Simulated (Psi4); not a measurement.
**SiF$_{2}$: field calculation**

- system: SiF$_{2}$
- method: MP4(SDQ)/6-311G**, RHF, in an applied electric field (Psi4 1.11)

The geometry comes from this level: GFN2-xTB.

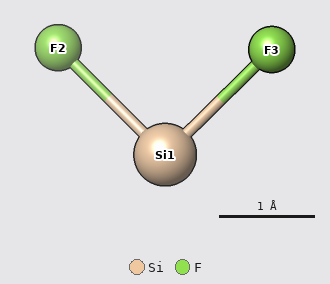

Figure 1. The input geometry (ball-and-stick view, seen at a tilt; atoms are numbered from 1 in the order of the input). Bond lengths as drawn: F–Si 1.62 Å.

### Summary

| quantity | value |
| --- | --- |
| outcome | converged |
| total energy | −488.611788 hartree |
| SCF energy | −487.952446 hartree |
| MP2 energy | −488.602203 hartree |
| correlation energy | −0.659342 hartree |
| basis functions | 62 |
| HOMO of the SCF reference | −11.41 eV |
| LUMO of the SCF reference | 0.84 eV |
| hardware | 1 thread of Intel Xeon (Granite Rapids), 192 GiB of memory available, shared host |
| wall time | 3 s |
| peak memory | 0.3 GiB |

### Input (job.inp)
```
memory 1.6 GB

molecule {
  Si     0.004220    -0.007680    -0.744810
  F      1.165930    -0.017340     0.380560
  F     -1.170150     0.025020     0.364240
  units angstrom
  symmetry c1
  no_reorient
  no_com
}

set basis 6-311G**
set scf_type direct
set perturb_h true
set perturb_with dipole
set perturb_dipole [0.01, 0.0, 0.0]

e, wfn = energy('mp4(sdq)', return_wfn=True)
print_variables()
```

Run as:
```bash
psi4 -i job.inp -o job.out -n 1
```

### Output
```
Psi4 1.11 release

   => Loading Basis Set <=

    Name: 6-311G**
    Role: ORBITAL
    Keyword: BASIS

         ---------------------------------------------------------
                                   SCF
                              RHF Reference
                        1 Threads,   1525 MiB Core
         ---------------------------------------------------------

  ==> Geometry <==

    Molecular point group: c1
    Full point group: C1

    Geometry (in Angstrom), charge = 0, multiplicity = 1:

       Center              X                  Y                   Z               Mass
    ------------   -----------------  -----------------  -----------------  -----------------
         SI           0.004220000000    -0.007680000000    -0.744810000000    27.976926534650
         F            1.165930000000    -0.017340000000     0.380560000000    18.998403162730
         F           -1.170150000000     0.025020000000     0.364240000000    18.998403162730

  Running in c1 symmetry.

  Rotational constants: A =      0.81076  B =      0.32506  C =      0.23203 [cm^-1]
  Rotational constants: A =  24306.09880  B =   9745.19060  C =   6956.19959 [MHz]
  Nuclear repulsion =  100.838627859226534

  Charge       = 0
  Multiplicity = 1
  Electrons    = 32
  Nalpha       = 16
  Nbeta        = 16

  ==> Algorithm <==

  SCF Algorithm Type is DIRECT.
  DIIS enabled.
  MOM disabled.
  Fractional occupation disabled.
  Guess Type is SAD.
  Energy threshold   = 1.00e-08
  Density threshold  = 1.00e-08
  Integral threshold = 1.00e-12

  ==> Primary Basis <==

  Basis Set: 6-311G**
    Blend: 6-311G**
    Number of shells: 28
    Number of basis functions: 62
    Number of Cartesian functions: 65
    Spherical Harmonics?: true
    Max angular momentum: 2

   => Loading Basis Set <=

    Name: (6-311G** AUX)
    Role: JKFIT
    Keyword: DF_BASIS_SCF

  Starting with a DF guess...

  ==> Integral Setup <==

  DFHelper Memory: AOs need 0.009 GiB; user supplied 1.118 GiB.
  SCF_SUBTYPE=INCORE selected. In-core MEM_DF algorithm will be used.
  Using in-core AOs.

  ==> MemDFJK: Density-Fitted J/K Matrices <==

    J tasked:                   Yes
    K tasked:                   Yes
    wK tasked:                   No
    Memory [MiB]:              1144
    Algorithm:                 Core
    Schwarz Cutoff:           1E-12
    Mask sparsity (%):       2.8616
    Fitting Condition:        1E-10

   => Auxiliary Basis Set <=

  Basis Set: (6-311G** AUX)
    Blend: CC-PVTZ-JKFIT
    Number of shells: 87
    Number of basis functions: 279
    Number of Cartesian functions: 337
    Spherical Harmonics?: true
    Max angular momentum: 4

  Perturbing V by 0.010000 mu(x).
  Minimum eigenvalue in the overlap matrix is 3.0537243292E-02.
  Reciprocal condition number of the overlap matrix is 8.3734519229E-03.
    Using symmetric orthogonalization.

  ==> Pre-Iterations <==

  SCF Guess: Superposition of Atomic Densities via on-the-fly atomic UHF (no occupation information).

   -------------------------
    Irrep   Nso     Nmo
   -------------------------
     A         62      62
   -------------------------
    Total      62      62
   -------------------------

  ==> Iterations <==

                           Total Energy        Delta E     RMS |[F,P]|

   @DF-RHF iter SAD:  -486.97921439657870   -4.86979e+02   0.00000e+00
   @DF-RHF iter   1:  -487.89074280861871   -9.11528e-01   7.12528e-03 DIIS/ADIIS
   @DF-RHF iter   2:  -487.92953540915983   -3.87926e-02   4.76209e-03 DIIS/ADIIS
   @DF-RHF iter   3:  -487.95208383744517   -2.25484e-02   3.13794e-04 DIIS/ADIIS
   @DF-RHF iter   4:  -487.95227008863890   -1.86251e-04   7.64452e-05 DIIS
   @DF-RHF iter   5:  -487.95228881183499   -1.87232e-05   2.07474e-05 DIIS
   @DF-RHF iter   6:  -487.95229032916279   -1.51733e-06   9.07350e-06 DIIS
   @DF-RHF iter   7:  -487.95229053619698   -2.07034e-07   2.37613e-06 DIIS
   @DF-RHF iter   8:  -487.95229055235245   -1.61555e-08   3.57976e-07 DIIS
   @DF-RHF iter   9:  -487.95229055279231   -4.39854e-10   8.50296e-08 DIIS
   @DF-RHF iter  10:  -487.95229055282135   -2.90470e-11   1.67058e-08 DIIS
   @DF-RHF iter  11:  -487.95229055282238   -1.02318e-12   3.36738e-09 DIIS

  DF guess converged.

  ==> DirectJK: Integral-Direct J/K Matrices <==

    J tasked:                  Yes
    K tasked:                  Yes
    wK tasked:                  No
    Integrals threads:           1
    Screening Type:           CSAM
    Screening Cutoff:        1E-12
    Incremental Fock:           No

   @RHF iter  12:  -487.95244548552341   -4.87952e+02   5.89735e-06 DIIS
   @RHF iter  13:  -487.95244556669041   -8.11670e-08   1.74648e-06 DIIS
   @RHF iter  14:  -487.95244557089438   -4.20397e-09   9.25182e-07 DIIS
   @RHF iter  15:  -487.95244557189335   -9.98966e-10   1.24083e-07 DIIS
   @RHF iter  16:  -487.95244557194889   -5.55360e-11   3.93288e-08 DIIS
   @RHF iter  17:  -487.95244557195616   -7.27596e-12   1.02778e-08 DIIS
   @RHF iter  18:  -487.95244557195610    5.68434e-14   3.94068e-09 DIIS
  Energy and wave function converged.

  ==> Post-Iterations <==

    Orbital Energies [Eh]
    ---------------------

    Doubly Occupied:

       1A    -68.878540     2A    -26.292953     3A    -26.274471
       4A     -6.216925     5A     -4.320008     6A     -4.318721
       7A     -4.318550     8A     -1.607649     9A     -1.570034
      10A     -0.786941    11A     -0.704091    12A     -0.690442
      13A     -0.679044    14A     -0.636297    15A     -0.619292
      16A     -0.419439

    Virtual:

      17A      0.030995    18A      0.108036    19A      0.161392
      20A      0.262700    21A      0.315647    22A      0.349929
      23A      0.471170    24A      0.794411    25A      0.797025
      26A      0.825102    27A      0.951599    28A      1.117330
      29A      1.215611    30A      1.293597    31A      1.311324
      32A      1.312225    33A      1.317926    34A      1.328512
      35A      1.345288    36A      1.359277    37A      1.450091
      38A      1.898006    39A      1.942767    40A      4.202897
      41A      4.203790    42A      4.206567    43A      4.221871
      44A      4.229355    45A      4.246582    46A      4.284201
      47A      4.335003    48A      4.455556    49A      4.649296
      50A      5.931076    51A      6.641796    52A      6.677955
      53A      6.700775    54A      6.737976    55A      6.755450
      56A      6.849162    57A     12.014338    58A     12.127430
      59A     12.137315    60A     68.660838    61A     68.695187
      62A    143.586354

    Final Occupation by Irrep:
              A
    DOCC [    16 ]
    NA   [    16 ]
    NB   [    16 ]

  @RHF Final Energy:  -487.95244557195610

   => Energetics <=

    Nuclear Repulsion Energy =            100.8386278592265342
    One-Electron Energy =                -880.9153548678202696
    Two-Electron Energy =                 292.1242814366376024
    Total Energy =                       -487.9524455719561047

Computation Completed

Properties will be evaluated at   0.000000,   0.000000,   0.000000 [a0]

Properties computed using the SCF density matrix

 Multipole Moments:

 ------------------------------------------------------------------------------------
     Multipole            Electronic (a.u.)      Nuclear  (a.u.)        Total (a.u.)
 ------------------------------------------------------------------------------------

 L = 1.  Multiply by 2.5417464519 to convert [e a0] to [Debye]
 Dipole X            :         -0.2703177            0.0398732           -0.2304445
 Dipole Y            :          0.0640691           -0.0725655           -0.0084964
 Dipole Z            :          6.1973745           -7.0376047           -0.8402301
 Magnitude           :                                                    0.8712999

 ------------------------------------------------------------------------------------

	total time  =          1 seconds =       0.02 minutes
 MINTS: Wrapper to libmints.

   Calculation information:
      Number of threads:                 1
      Number of atoms:                   3
      Number of AO shells:              28
      Number of SO shells:              28
      Number of primitives:             57
      Number of atomic orbitals:        65
      Number of basis functions:        62

      Number of irreps:                  1
      Integral cutoff                 1.00e-12
      Number of functions per irrep: [  62 ]

 OEINTS: Overlap, kinetic, potential, dipole, and quadrupole integrals
         stored in file 35.

      Computing two-electron integrals...done
      Computed 1576500 non-zero two-electron integrals.
        Stored in file 33.

        ==> Transform all two-electron integrals <==

	Presorting SO-basis two-electron integrals.
	Sorting File: SO Ints (nn|nn) nbuckets = 1
	Constructing frozen core operators
	Starting first half-transformation.
	Sorting half-transformed integrals.
	First half integral transformation complete.
	Starting second half-transformation.
	Two-electron integral transformation complete.

	total time  =          0 seconds =       0.00 minutes

        **********************************************************
        *                                                        *
        *                   CCSD Integral Sort                   *
        *                                                        *
        **********************************************************

        CC integral sort will use                     53.49 mb

        Number of (ab|cd) temporary files:                2
        Number of (ab|ci) temporary files:                3
        Starting temporary file number:                 270

        Initial sort........done.

        Sort (IJ|KL)........done.
        Sort (IJ|KA) 1/2....done.
        Sort (IJ|KA) 2/2....done.
        Sort (IA|JB)........done.
        Sort (IJ|AB)........done.
        Sort (IA|BC) 1/3....done.
        Sort (IA|BC) 2/3....done.
        Sort (IA|BC) 3/3....done.
        Sort (AB|CD) 1/2....done.
        Sort (AB|CD) 2/2....done.

	total time  =          1 seconds =       0.02 minutes

        *****************************************************
        *                                                   *
        *                        MP4                        *
        *                                                   *
        *****************************************************

  ==> Input parameters <==

        Freeze core orbitals?                  no
        Use frozen natural orbitals?           no
        r_convergence:                  1.000e-07
        e_convergence:                  1.000e-06
        Number of DIIS vectors:                 8
        Number of frozen core orbitals:         0
        Number of active occupied orbitals:    16
        Number of active virtual orbitals:     46
        Number of frozen virtual orbitals:      0

  ==> Memory <==

        available memory =                           1525.88 mb
        minimum memory requirements for QCISD =        12.45 mb

  ==> Define tiling <==

        v(ab,cd) diagrams will be evaluated in   1 blocks.
        v(ab,ci) diagrams will be evaluated in   1 blocks over ov2.
        v(ab,ci) diagrams will be evaluated in   1 blocks over ov.

  Allocate cpu memory (    24.34 mb).....done.
  Initialize cpu memory..................done.

  ==> MP4(SDQ) <==

        1st-order doubles amplitudes...............done.
        MP2 energy.................................done.
        MP3 energy.................................done.
        2nd-order singles and doubles amplitudes...done.
        MP4(SD)....................................done.
        MP4(Q).....................................done.

        OS MP2 correlation energy:            -0.481067290929
        SS MP2 correlation energy:            -0.168689840936
        MP2 correlation energy:               -0.649757131865
      * MP2 total energy:                   -488.602202703821

        OS MP2.5 correlation energy:          -0.487293243070
        SS MP2.5 correlation energy:          -0.160524390683
        MP2.5 correlation energy:             -0.647817633753
      * MP2.5 total energy:                 -488.600263205709

        OS MP3 correlation energy:            -0.493519195210
        SS MP3 correlation energy:            -0.152358940431
        MP3 correlation energy:               -0.645878135641
      * MP3 total energy:                   -488.598323707597

        OS MP4(SDQ) correlation energy:       -0.505862900537
        SS MP4(SDQ) correlation energy:       -0.150043242194
        MP4(SDQ) correlation energy:          -0.659341944087
      * MP4(SDQ) total energy:              -488.611787516043

	total time  =          0 seconds =       0.00 minutes

  Variable Map:
  ----------------------------------------------------------------------------
  "CURRENT CORRELATION ENERGY"             =>      -0.659341944087
  "CURRENT ENERGY"                         =>    -488.611787516043
  "CURRENT REFERENCE ENERGY"               =>    -487.952445571956
  "DD SOLVATION ENERGY"                    =>       0.000000000000
  "HF KINETIC ENERGY"                      =>     487.927560288634
  "HF POTENTIAL ENERGY"                    =>    -975.880005860590
  "HF TOTAL ENERGY"                        =>    -487.952445571956
  "HF VIRIAL RATIO"                        =>       2.000051002004
  "MP2 CORRELATION ENERGY"                 =>      -0.649757131865
  "MP2 DOUBLES ENERGY"                     =>      -0.649757131865
  "MP2 OPPOSITE-SPIN CORRELATION ENERGY"   =>      -0.481067290929
  "MP2 SAME-SPIN CORRELATION ENERGY"       =>      -0.168689840936
  "MP2 SINGLES ENERGY"                     =>       0.000000000000
  "MP2 TOTAL ENERGY"                       =>    -488.602202703821
  "MP2.5 CORRELATION ENERGY"               =>      -0.647817633753
  "MP2.5 DOUBLES ENERGY"                   =>      -0.647817633753
  "MP2.5 OPPOSITE-SPIN CORRELATION ENERGY" =>      -0.487293243070
  "MP2.5 SAME-SPIN CORRELATION ENERGY"     =>      -0.160524390683
  "MP2.5 SINGLES ENERGY"                   =>       0.000000000000
  "MP2.5 TOTAL ENERGY"                     =>    -488.600263205709
  "MP3 CORRELATION ENERGY"                 =>      -0.645878135641
  "MP3 DOUBLES ENERGY"                     =>      -0.645878135641
  "MP3 OPPOSITE-SPIN CORRELATION ENERGY"   =>      -0.493519195210
  "MP3 SAME-SPIN CORRELATION ENERGY"       =>      -0.152358940431
  "MP3 SINGLES ENERGY"                     =>       0.000000000000
  "MP3 TOTAL ENERGY"                       =>    -488.598323707597
  "MP4(SDQ) CORRELATION ENERGY"            =>      -0.659341944087
  "MP4(SDQ) TOTAL ENERGY"                  =>    -488.611787516043
  "NUCLEAR REPULSION ENERGY"               =>     100.838627859227
  "ONE-ELECTRON ENERGY"                    =>    -880.915354867820
  "PCM POLARIZATION ENERGY"                =>       0.000000000000
  "PE ENERGY"                              =>       0.000000000000
  "SCF ITERATION ENERGY"                   =>    -487.952445571956
  "SCF ITERATIONS"                         =>      18.000000000000
  "SCF TOTAL ENERGY"                       =>    -487.952445571956
  "TWO-ELECTRON ENERGY"                    =>     292.124281436638

  Array Variable Map:
  ----------------------------------------------------------------------------
  "CURRENT DIPOLE"                         =>      -0.230444482050 ... -0.840230119945 1 by 3
  "SCF DIPOLE"                             =>      -0.230444482050 ... -0.840230119945 1 by 3
  "SCF TOTAL ENERGIES"                     =>    -487.952445485523 ... -487.952445571956 1 by 7

    Psi4 run time: 0:00:02.17
```

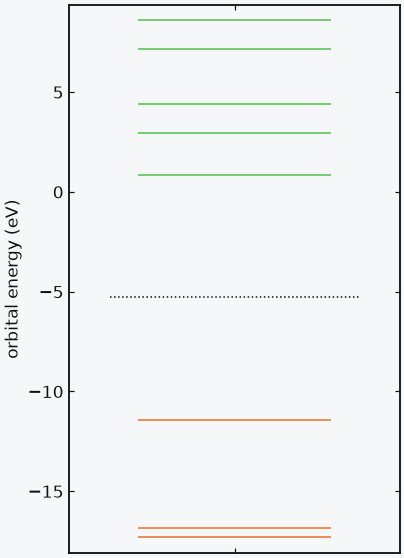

Figure 2. Orbital energies near the frontier (SCF reference); the dotted line parts filled from empty levels, and levels within 0.02 eV of each other stand side by side. Highest filled −11.41 eV, lowest empty 0.84 eV, 12.25 eV apart.
